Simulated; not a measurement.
ZnO: Wannier-function calculation

The run: Wannier-function calculation of ZnO (Pm-3m, 2 atoms in the cell). Method and program: maximally localised Wannier functions of r2SCAN bands, plane waves, PAW, no spin polarisation.

The structure was built on a prototype by a generator. The geometry comes from this level: r2SCAN. It belongs to a series of runs on one base structure; here: anion p. Figures and captions count atoms from 1; the log counts them from 0 in places.

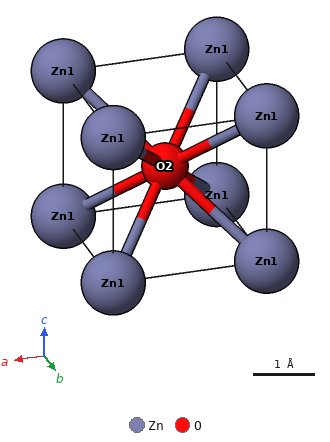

Fig. 1: The structure as given in the input (ball-and-stick view of the cell of the calculation, seen at an oblique angle; atoms are numbered from 1 in the order of the input). An atom can appear more than once, as a periodic image.

### Summary

- outcome: converged
- space group (tolerance 0.01 Å): Pm-3m (221)
- electrons treated: 18
- free energy: −3893.4411 eV
- total spread of the Wannier functions: 5.473 Å²
- Fermi energy: 11.042 eV
- band gap: none (metallic)
- hardware: 4 threads of Arm Neoverse V1, 24 GiB of memory available, shared host
- wall time: 1.2 s (CPU time 3.9 s)
- peak memory: 0.3 GiB

### The input
```yaml
crystal:
  lattice:
    - [2.646170959, 0.0, 0.0]
    - [0.0, 2.646170959, 0.0]
    - [0.0, 0.0, 2.646170959]
  atoms:
    - { symbol: Zn, position: [0.0, 0.0, 0.0] }
    - { symbol: O, position: [0.5, 0.5, 0.5] }
kpoints:
  mp_grid: { grid: [8, 8, 8] }
  band_path:
    path:
      - [[0.0, 0.0, 0.0], [-4.536165364462e-51, 0.5, -1.287510340734e-69], [0.5, 0.5, 2.426058852881e-35], [0.0, 0.0, 0.0], [0.5, 0.5, 0.5], [-4.536165364462e-51, 0.5, -1.287510340734e-69]]
      - [[0.5, 0.5, 0.5], [0.5, 0.5, 2.426058852881e-35]]
    npoints: 10
hamiltonian:
  xc: r2scan
scf:
  occupations: { method: fermi_dirac, width: 0.02 }
  n_extra_bands: 6
output:
  forces: false
  stress: false
  eigenvalues: true
  wannier:
    kmesh: [6, 6, 6]
    projections: [{ species: O, l: p, shell: 2 }]
    minimise: true
    write_hr: true
    conv_tol: 1.0e-08
    max_iter: 3000
  write_density: true
  write_potential: true
  elf: true
  volumetric_format: npy
```

### File wannier.win
```
! dft wannier90 interface
! projections by site (counted from 0) and shell: 1 2P
! states of the run's bands (counted from 1): combinations of 2-9
! their least projectability: 0.6499
num_bands = 3
num_wann  = 3
num_iter  = 2000
conv_tol = 1e-8
conv_window = 5
guiding_centres = true
write_hr = true

begin unit_cell_cart
Ang
              2.646170959                      0.0                      0.0
                      0.0              2.646170959                      0.0
                      0.0                      0.0              2.646170959
end unit_cell_cart

begin atoms_frac
Zn                       0.0                      0.0                      0.0
O                        0.5                      0.5                      0.5
end atoms_frac

mp_grid = 6 6 6
```

Run as:
```bash
dft run input.yaml --threads 4 --pin off --max-ram 3686MiB --backend cpu --events-out ev --progress --plain --runs-dir out
```

### The program's output
```
scf.n_extra_bands = 6 over 9 filled bands (N_el = 18.0): the run solves 15 bands
Engine: dft, aarch64-unknown-linux-gnu
Pseudopotentials: kind: paw
Pseudopotential: Zn, paw, valence charge 12, recommended cutoff 500 eV (meta_gga), Zn.paw
Pseudopotential: O, paw, valence charge 6, recommended cutoff 500 eV (meta_gga), O.paw
Functional definition: r2SCAN
  parameter k0 = 0.174
  parameter k1 = 0.065
  parameter a1 = 4.9479
  exchange = r2scan_x(k0 = k0, k1 = k1, a1 = a1)
  correlation = r2scan_c
Crystal: 2 atoms, lattice volume = 18.529 Å³
Basis set: ecut = 500 eV, 461 PW (Γ), exchange–correlation on 80×80×80 points (64 copies of the dense FFT grid, shifted against one another)
Bands: 15, of which v1, the nominal top of the filled ones, is band 9 counted from 1 (8 counted from 0)
Symmetry: 48 space group operations
Space group: Pm-3m (ITA 221), of the structure as read, at distance tolerance 2.6e-5 Å
k-points: 35 of 512
Non-local potential: Zn, projectors of the file, l = 0: 2, l = 1: 2, l = 2: 3, l = 3: 1
Non-local potential: O, projectors of the file, l = 0: 2, l = 1: 2, l = 2: 1
PAW form: soft (Blöchl's): semilocal exchange-correlation on the pseudo side does not see the compensation charge
PAW frozen core: Zn, regenerated for the run's functional (the file was generated under x = pbe(κ = 0.804, μ = 0.2195149727645171), c = pbe(β = 0.06672455060314922))
PAW frozen core: O, regenerated for the run's functional (the file was generated under x = pbe(κ = 0.804, μ = 0.2195149727645171), c = pbe(β = 0.06672455060314922))
PAW one-centre angular grid: Zn, 590 points (default); XC on 261 of its mesh's 2673 points in the sphere
PAW one-centre angular grid: O, 302 points (default); XC on 160 Gauss nodes
Initial density: superposition of atomic densities (neutral atoms: chi_scale 0, normalization atom), corrected by the library's trained network
Initial wavefunctions: pseudopotential atomic-orbital guess
Functional: x = r2scan, c = r2scan; τ floored in thin density (d = 2e-4 eV/Å³)
SCF iter   1: F=—  HF=-3893.423236 eV  |F-HF|=—  |Δ(HF+E_count)|=         —  Δρ=2.47e-2  dr2=6.33e-2  dr2_τ=4.79e-2  ethr=1.77e-3  ⟨swp⟩=4.9  Hψ=2721  notcnv=0  defer=1
preconditioner: auto → none  [insulator: Δε(μ)=1.416 eV  Ē_g=21.100 eV  σ=0.020 eV  W_gap=0.63  n_scr=6 (ndim 8)  ℏωp=36.6 eV  f_vac=0.000  D(μ)=0.16/eV (n_scr^D=0)  ε∞_Penn≈4.0]
SCF iter   2: F=—  HF=-3893.441797 eV  |F-HF|=—  |Δ(HF+E_count)|=   1.86e-2  Δρ=6.23e-3  dr2=2.39e-3  dr2_τ=1.17e-3  ethr=3.51e-4  ⟨swp⟩=2.1  Hψ=1240  notcnv=0  defer=48
SCF iter   3: F=—  HF=-3893.441178 eV  |F-HF|=—  |Δ(HF+E_count)|=   6.19e-4  Δρ=4.42e-3  dr2=1.43e-3  dr2_τ=6.28e-5  ethr=1.33e-5  ⟨swp⟩=2.0  Hψ=920  notcnv=0  defer=48
SCF iter   4: F=—  HF=-3893.441337 eV  |F-HF|=—  |Δ(HF+E_count)|=   1.59e-4  Δρ=1.94e-3  dr2=8.16e-4  dr2_τ=4.24e-5  ethr=7.94e-6  ⟨swp⟩=2.1  Hψ=860  notcnv=0  defer=48
SCF iter   5: F=—  HF=-3893.441127 eV  |F-HF|=—  |Δ(HF+E_count)|=   2.10e-4  Δρ=1.28e-4  dr2=3.13e-6  dr2_τ=9.73e-7  ethr=4.53e-6  ⟨swp⟩=2.2  Hψ=751  notcnv=0  defer=48
SCF iter   6: F=—  HF=-3893.441129 eV  |F-HF|=—  |Δ(HF+E_count)|=   2.12e-6  Δρ=4.16e-5  dr2=2.15e-7  dr2_τ=1.46e-8  ethr=1.74e-8  ⟨swp⟩=2.0  Hψ=772  notcnv=0  defer=48
SCF iter   7: F=-3893.441129 eV  HF=-3893.441129 eV  |F-HF|=2.31e-9  |Δ(HF+E_count)|=   2.38e-8  Δρ=5.37e-6  dr2=3.11e-9  dr2_τ=7.41e-10  ethr=5.56e-10  ⟨swp⟩=6.9  Hψ=1930  notcnv=0
SCF 1 converged in 7 iterations: F = -3893.441129 eV  dr2 = 3.11e-9
  greatest PAW one-centre occupation: 0.991 electrons in one spin orbital (limit 2), on the Zn atom at site 0 (counted from 0), in its partial waves of l = 2
```

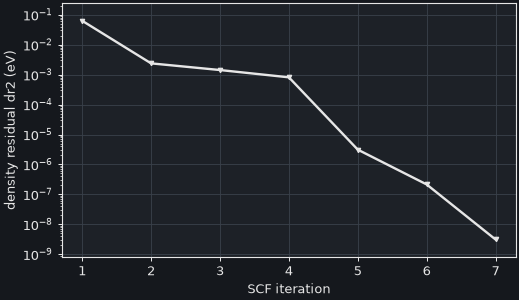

Fig. 2: Convergence of the self-consistent field: density residual dr2 against the SCF iteration. The residual falls at every step.

```
NSCF: frozen V_eff on 62 k-points
NSCF: frozen V_eff on 23 k-points
the Wannier pass solved 23 of the 216 points of its mesh, and has the states at the others by symmetry: states obtained by the crystal's operations at points that were solved too leave a residual of 4.10e-13 eV (read by the count's bands and the next), within 4.76e-6 eV
SCF converged after 7 iterations
Free energy (F): -3893.441129 eV
Harris-Foulkes:  -3893.441129 eV  (|F-HF|=2.31e-9)
Internal energy: -3893.440834 eV  (E = F + TS)
E sigma→0 (E₀):  -3893.440981 eV
Entropy (-TS):   -0.000295 eV (-0.148 meV/atom)
Fermi energy:    11.041989 eV
--- Per-component energies (eV) ---
  E_band       = 84.009841
  E_kinetic    = 307.173701
  E_local      = -1623.147380  (includes V_loc(G=0)·N_el)
  E_nonlocal   = 671.940630
  E_hartree    = 666.854022
  E_xc         = -196.540482
  E_vxc        = -157.843358  (∫ρ·V_xc dr)
  E_paw        = -2015.734906  (= ΣΔE_a)
  E_vpaw       = -457.182614  (= ΣTr[D̂ρ^β])
  E_aug_tail   = 0.000807  (compensation charges beyond the density's cutoff)
  E_vtau       = 9.358971  (kinetic-family band-sum trace: ∫τ·v_τ [+ j·A + Jᵃ·Aᵃ] dr)
  E_ewald      = -1703.772665
  E_core_change = -0.214560  (= ΣΔE_core)
  E_smearing   = -0.000295  (= −TS)
  E_closure    = -0.000000  (closes the sum)
  Σ components = -3893.441129   (vs F -3893.441129, Δ=0.00e0)
--- Band table (eV; the first three rows and the last of 35) ---
  k-point 0: bands = ["-8.7768", "4.2929", "4.2929", "5.4301", "5.4301", "5.4301", "9.6727", "9.6727", "9.6727", "10.9644", "26.1776", "26.1776", "30.1596", "30.1596", "30.1596"]
  k-point 1: bands = ["-8.6155", "4.3079", "4.3134", "5.3166", "5.3166", "5.4356", "8.1332", "9.8748", "9.8748", "12.3959", "25.0412", "26.4128", "29.8909", "29.8909", "31.4555"]
  k-point 2: bands = ["-8.1911", "4.0257", "4.3632", "5.0715", "5.0715", "5.4488", "6.6516", "10.3461", "10.3461", "14.0846", "22.7507", "27.1226", "29.1474", "29.1474", "34.4301"]
  k-point 34: bands = ["-5.7787", "3.4849", "3.4849", "3.4849", "5.7267", "5.7267", "9.5096", "9.5096", "9.5096", "17.3006", "17.3006", "17.3006", "21.7584", "33.6238", "33.6238"]
Wannier search: line search 1 of at most 3000: gauge-dependent spread (as the search counts it) 0.0558633 Å², largest recent change 5.2e-3 Å² and fall left 8.9e-7 Å² against conv_tol 1.0e-8 Å², 0 stops escaped
```

### File rho_z.tsv
```
# z_ang	rho[e/angstrom^3]
# format = dft-planar-average/11
# lattice	2.646170959	0.000000000	0.000000000
# lattice	0.000000000	2.646170959	0.000000000
# lattice	0.000000000	0.000000000	2.646170959
# sites	2
# site	30	0.000000000	0.000000000	0.000000000
# site	8	1.323085479	1.323085479	1.323085479
0.000000	2.299837e0
0.132309	1.972595e0
0.264617	1.302441e0
0.396926	7.703494e-1
0.529234	5.184244e-1
0.661543	4.605532e-1
0.793851	5.203644e-1
0.926160	6.654492e-1
1.058468	8.454132e-1
1.190777	9.882853e-1
1.323085	1.041339e0
1.455394	9.882853e-1
1.587703	8.454132e-1
1.720011	6.654492e-1
1.852320	5.203644e-1
1.984628	4.605532e-1
2.116937	5.184244e-1
2.249245	7.703494e-1
2.381554	1.302441e0
2.513862	1.972595e0
```

### File v_z.tsv
```
# z_ang	v_es[eV]	v_tot[eV]
# format = dft-planar-average/11
# xc	r2scan
# density_cutoff_ev	2000
# datasets	Zn=:simpson_from_first_knot:soft:shift=0	O=:simpson_from_first_knot:soft:shift=0
# lattice	2.646170959	0.000000000	0.000000000
# lattice	0.000000000	2.646170959	0.000000000
# lattice	0.000000000	0.000000000	2.646170959
# sites	2
# site	30	0.000000000	0.000000000	0.000000000
# site	8	1.323085479	1.323085479	1.323085479
0.000000	-1.081533e-1	-1.356056e1
0.132309	2.896321e-1	-1.287451e1
0.264617	1.479252e0	-1.131952e1
0.396926	3.239231e0	-9.178793e0
0.529234	5.382843e0	-6.713716e0
0.661543	7.140560e0	-4.956596e0
0.793851	7.747962e0	-4.607391e0
0.926160	7.589063e0	-5.378510e0
1.058468	6.801650e0	-6.543467e0
1.190777	5.949020e0	-7.600194e0
1.323085	5.639624e0	-8.108601e0
1.455394	5.949020e0	-7.600194e0
1.587703	6.801650e0	-6.543467e0
1.720011	7.589063e0	-5.378510e0
1.852320	7.747962e0	-4.607391e0
1.984628	7.140560e0	-4.956596e0
2.116937	5.382843e0	-6.713716e0
2.249245	3.239231e0	-9.178793e0
2.381554	1.479252e0	-1.131952e1
2.513862	2.896321e-1	-1.287451e1
```

### File wannier.spreads.toml
```
omega_i_ang2 = 5.4170170298981795
omega_d_ang2 = 0.000000000000000000000000003554772477428936
omega_od_ang2 = 0.055862470193301365
omega_total_ang2 = 5.472879500091481
least_projectability = 0.6499415590849663
b_vectors_match_mmn = true
n_iter = 7
converged = true
rejected_fitted_steps = 0

[[wannier]]
r = [1.323085479499998, 1.3230854795000002, 1.3230854795000002]
spread = 1.8242931666941526

[[wannier]]
r = [1.3230854794999987, 1.3230854795000033, 1.3230854794999962]
spread = 1.8242931666961972

[[wannier]]
r = [1.3230854795000009, 1.3230854794999976, 1.323085479499999]
spread = 1.8242931667011284

[[curvature_check]]
after_line_search = 7
omega_tilde_before_ang2 = 0.055862470193301365
krylov_steps = 11
lowest_ritz_value_ang2 = 0.07823624051779582
residual_ang2 = 6.921547893817722e-10
settled = true
outcome = "no-negative-curvature"
```

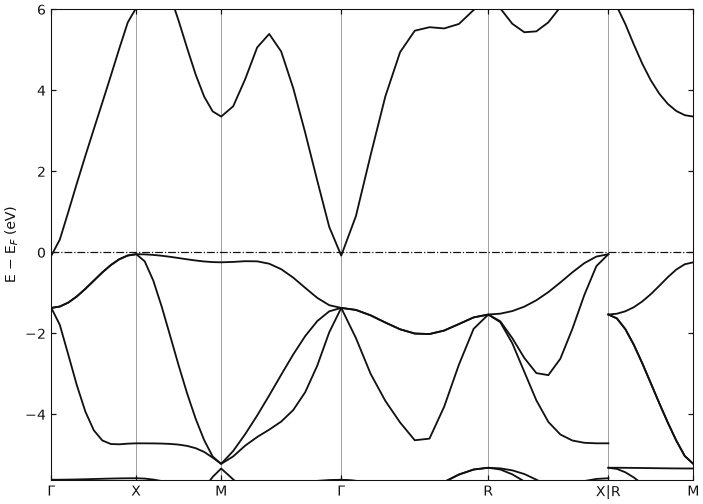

Fig. 3: Band structure along Γ–X–M–Γ–R–X|R–M, with energies from the Fermi level. Bands cross the Fermi level: a metal at this level of theory.

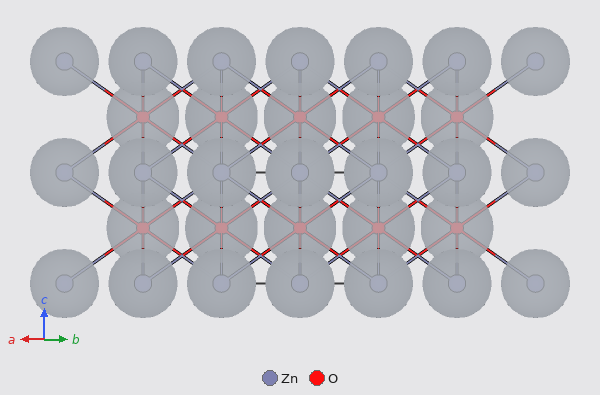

Fig. 4: Isosurface of the valence electron density at 0.6 e/Å³ (grey), seen along [110]. Sticks mark near contacts. The outline is the cell set on symmetry axes. At this value the density breaks into separate islands; it holds about 80 % of the electrons treated as valence. It is pinched off along the Zn–O (2.29 Å) contacts. On the grid the lowest density along these lines, outside the cores, is 0.3 e/Å³ (Zn–O, 2.29 Å). Core electrons are frozen (PAW), so the fields are smoothed inside the atomic spheres.

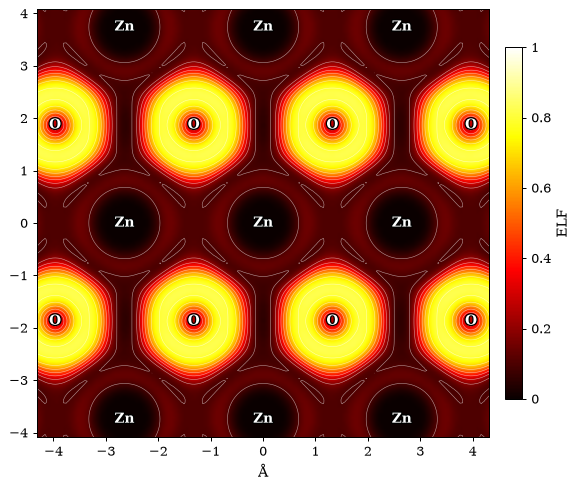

Fig. 5: Electron localisation function on the (110) plane of the conventional cell. Zn–O (2.29 Å): the ELF peaks at about 0.80 in the valence shell of O, 0.6 Å from its nucleus, and drops to about 0.10 between the two atoms (ionic bonding with no shared pair).

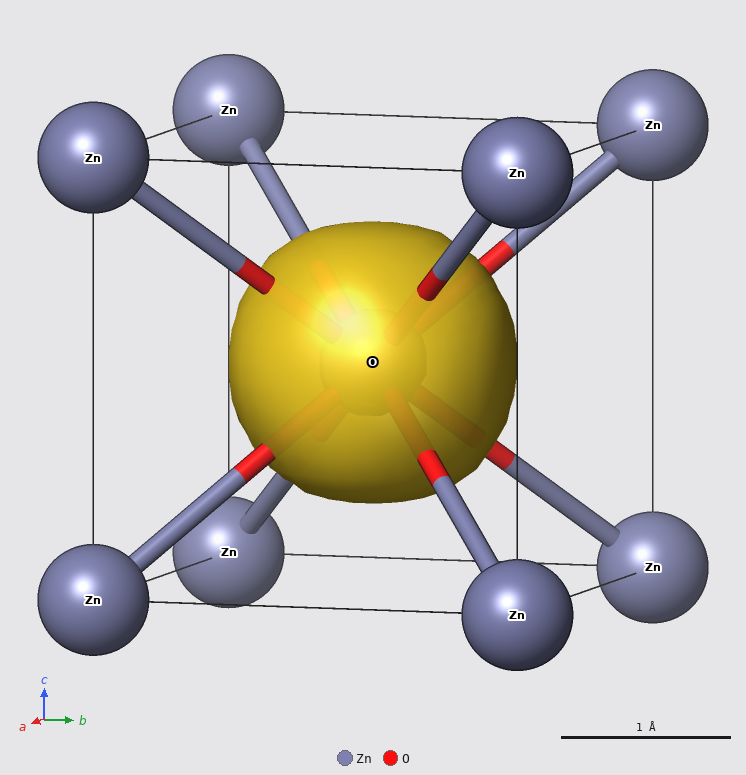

Fig. 6: Isosurface of the electron localisation function at 0.65 (yellow), seen slightly off an axis. Core shells and regions of very low density are left out. Sticks mark near contacts. The outline is the cell set on symmetry axes. Values along the shortest contacts:
